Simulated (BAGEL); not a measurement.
# HF/6-31G(d) (density fitting with qzvpp-jkfit, spherical functions) run of B2PH3ClF (SMILES BPB(F)Cl)

Aim: the vertical singlet–triplet gap of B2PH3ClF at HF/6-31G* (density fitting with qzvpp-jkfit, spherical functions), from 2 runs. 

The results are computed with BAGEL 1.2.2.

2 further runs of the same task are left out: 2 set aside as unsound or not needed.

### Step 1. The molecule

B2PH3ClF: 8 atoms, total charge 0, spin state singlet. As SMILES, `BPB(F)Cl`. The shape is that of a PBE0-D4/def2-TZVP optimisation. This is one conformer, not always the lowest.

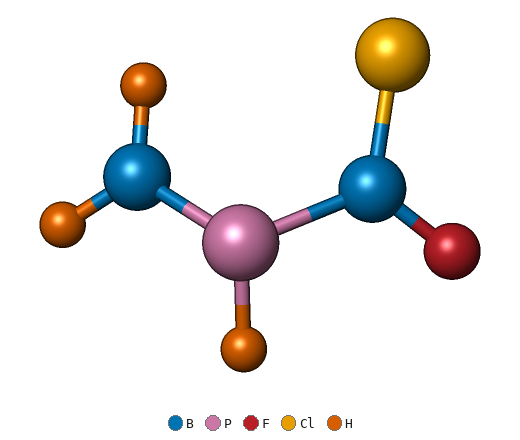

The structure, seen from a chosen angle (boron blue, phosphorus pink, fluorine red, chlorine amber, hydrogen orange).

### Step 2. A single-point energy at HF/6-31G(d) (density fitting with qzvpp-jkfit, spherical functions)

input.json

```json
{ "bagel" : [

{
  "title" : "molecule",
  "basis" : "6-31gs.json",
  "df_basis" : "qzvpp-jkfit",
  "angstrom" : true,
  "geometry" : [
    { "atom" : "B", "xyz" : [   -0.167000,    0.427500,    1.498200 ] },
    { "atom" : "P", "xyz" : [    0.147200,   -0.863800,    0.226400 ] },
    { "atom" : "B", "xyz" : [    0.347200,   -0.109500,   -1.490900 ] },
    { "atom" : "F", "xyz" : [   -0.202200,   -0.684800,   -2.541000 ] },
    { "atom" : "Cl", "xyz" : [    1.338400,    1.308800,   -1.735200 ] },
    { "atom" : "H", "xyz" : [   -0.876500,    0.176900,    2.422100 ] },
    { "atom" : "H", "xyz" : [    0.437700,    1.450300,    1.421900 ] },
    { "atom" : "H", "xyz" : [   -0.932700,   -1.762600,    0.142700 ] }
  ]
},
{ "title" : "hf" },
{ "title" : "print", "file" : "orbitals.molden", "orbitals" : true }

]}
```

The basis set 6-31G* is read from a file made from the Basis Set Exchange's data (not shown).

Started as:

```sh
$ BAGEL_NUM_THREADS=1 BAGEL input.json > input.out
```

What it wrote:

```text
* using 1 threads per process

  ===============================================================
  ===============================================================

  *** Geometry ***

  { "atom" : "B", "xyz" : [     -0.315584,      0.807858,      2.831188 ] },
  { "atom" : "P", "xyz" : [      0.278168,     -1.632345,      0.427834 ] },
  { "atom" : "B", "xyz" : [      0.656113,     -0.206925,     -2.817393 ] },
  { "atom" : "F", "xyz" : [     -0.382103,     -1.294084,     -4.801794 ] },
  { "atom" : "Cl", "xyz" : [      2.529209,      2.473274,     -3.279053 ] },
  { "atom" : "H", "xyz" : [     -1.656345,      0.334293,      4.577106 ] },
  { "atom" : "H", "xyz" : [      0.827133,      2.740670,      2.687002 ] },
  { "atom" : "H", "xyz" : [     -1.762548,     -3.330831,      0.269664 ] },

  Number of auxiliary basis functions:      537

  Since a DF basis is specified, we compute 2- and 3-index integrals:
    o Being stored without compression. Storage requirement is 0.030 GB

  Number of basis functions:       84
  Number of electrons      :       54

    * METHOD: MOLECULE                             0.32

  *** RHF ***

  === Nuclear Repulsion ===
   237.9291810386

      * DIIS with orbital gradients will be used.

  === RHF iteration (6-31gs.json) ===
      0       -950.70457626          0.01473106           0.08
      1       -950.80511081          0.00887711           0.08
      2       -950.84060213          0.00149078           0.08
      3       -950.84275051          0.00026510           0.08
      4       -950.84284480          0.00011132           0.08
      5       -950.84286620          0.00003584           0.08
      6       -950.84286851          0.00001332           0.08
      7       -950.84286877          0.00000436           0.08
      8       -950.84286880          0.00000121           0.08
      9       -950.84286881          0.00000048           0.08
     10       -950.84286881          0.00000018           0.08
     11       -950.84286881          0.00000007           0.08
     12       -950.84286881          0.00000003           0.08
     13       -950.84286881          0.00000001           0.08
     14       -950.84286881          0.00000000           0.08
    * SCF iteration converged.

    * Permanent dipole moment:
           (    0.357913,     0.174120,    -0.364283) a.u.

    * METHOD: HF                                   1.39

    * METHOD: PRINT                                0.01

  ===============================================================
```

Run time: 2 s. Hardware: 1 thread of Intel Xeon Platinum 8488C (Sapphire Rapids), shared host; peak memory 0.14 GiB.

### Step 3. The triplet

input.json

```json
{ "bagel" : [

{
  "title" : "molecule",
  "basis" : "6-31gs.json",
  "df_basis" : "qzvpp-jkfit",
  "angstrom" : true,
  "geometry" : [
    { "atom" : "B", "xyz" : [      -0.167000,       0.427500,       1.498200 ] },
    { "atom" : "P", "xyz" : [       0.147200,      -0.863800,       0.226400 ] },
    { "atom" : "B", "xyz" : [       0.347200,      -0.109500,      -1.490900 ] },
    { "atom" : "F", "xyz" : [      -0.202200,      -0.684800,      -2.541000 ] },
    { "atom" : "Cl", "xyz" : [       1.338400,       1.308800,      -1.735200 ] },
    { "atom" : "H", "xyz" : [      -0.876500,       0.176900,       2.422100 ] },
    { "atom" : "H", "xyz" : [       0.437700,       1.450300,       1.421900 ] },
    { "atom" : "H", "xyz" : [      -0.932700,      -1.762600,       0.142700 ] }
  ]
},

{ "title" : "uhf", "charge" : 0, "nopen" : 2 },

{ "title" : "print", "file" : "orbitals.molden", "orbitals" : true }

]}
```

The basis set 6-31G* is read from a file made from the Basis Set Exchange's data (not shown).

Started as:

```sh
$ BAGEL_NUM_THREADS=1 BAGEL input.json > input.out
```

What it wrote:

```text
* using 1 threads per process

  ===============================================================
  ===============================================================

  *** Geometry ***

  { "atom" : "B", "xyz" : [     -0.315584,      0.807858,      2.831188 ] },
  { "atom" : "P", "xyz" : [      0.278168,     -1.632345,      0.427834 ] },
  { "atom" : "B", "xyz" : [      0.656113,     -0.206925,     -2.817393 ] },
  { "atom" : "F", "xyz" : [     -0.382103,     -1.294084,     -4.801794 ] },
  { "atom" : "Cl", "xyz" : [      2.529209,      2.473274,     -3.279053 ] },
  { "atom" : "H", "xyz" : [     -1.656345,      0.334293,      4.577106 ] },
  { "atom" : "H", "xyz" : [      0.827133,      2.740670,      2.687002 ] },
  { "atom" : "H", "xyz" : [     -1.762548,     -3.330831,      0.269664 ] },

  Number of auxiliary basis functions:      537

  Since a DF basis is specified, we compute 2- and 3-index integrals:
    o Being stored without compression. Storage requirement is 0.030 GB

  Number of basis functions:       84
  Number of electrons      :       54

    * METHOD: MOLECULE                             0.32

  *** Open-shell HF ***

  === Nuclear Repulsion ===
   237.9291810386

      * DIIS with orbital gradients will be used.

  === UHF iteration (6-31gs.json) ===
      0       -950.52963378          0.03160251           0.17
      1       -950.66105949          0.01882682           0.16
      2       -950.69230524          0.01136422           0.16
      3       -950.70783880          0.00114800           0.16
      4       -950.70880170          0.00042201           0.16
      5       -950.70898527          0.00021775           0.16
      6       -950.70908137          0.00009146           0.16
      7       -950.70909986          0.00005759           0.18
      8       -950.70910630          0.00003528           0.16
      9       -950.70910961          0.00001553           0.16
     10       -950.70911009          0.00000683           0.16
     11       -950.70911017          0.00000293           0.16
     12       -950.70911019          0.00000164           0.16
     13       -950.70911019          0.00000101           0.16
     14       -950.70911020          0.00000064           0.16
     15       -950.70911020          0.00000038           0.16
     16       -950.70911020          0.00000022           0.16
     17       -950.70911020          0.00000014           0.16
     18       -950.70911020          0.00000009           0.16
     19       -950.70911020          0.00000006           0.16
     20       -950.70911020          0.00000004           0.16
     21       -950.70911020          0.00000002           0.16
     22       -950.70911020          0.00000001           0.16
     23       -950.70911020          0.00000001           0.16
    * SCF iteration converged.

    * S^2 (UHF) is 2.0173

    * Permanent dipole moment:
           (   -0.182163,     1.261499,     0.948211) a.u.

    * METHOD: UHF                                  4.11

    * METHOD: PRINT                                0.01

  ===============================================================
```

It took 4.8 s on 1 thread of Intel Xeon Platinum 8488C (Sapphire Rapids), shared host; peak memory 0.14 GiB.

### Step 4. What came out

At HF/6-31G* (density fitting with qzvpp-jkfit, spherical functions):

| quantity | value |
| --- | --- |
| singlet: total energy | -950.84287 Eh |
| singlet: dipole moment | 1.37 D |
| singlet: HOMO energy | -9.98 eV |
| singlet: LUMO energy | 1.98 eV |
| singlet: HOMO–LUMO gap | 11.96 eV |
| triplet: total energy | -950.70911 Eh |
| triplet: dipole moment | 4.04 D |
| triplet: ⟨S²⟩ | 2.017 |
| vertical energy of the triplet above the singlet | 3.640 eV |

**Reading.** At this shape the triplet lies 3.64 eV (351 kJ/mol) above the singlet.
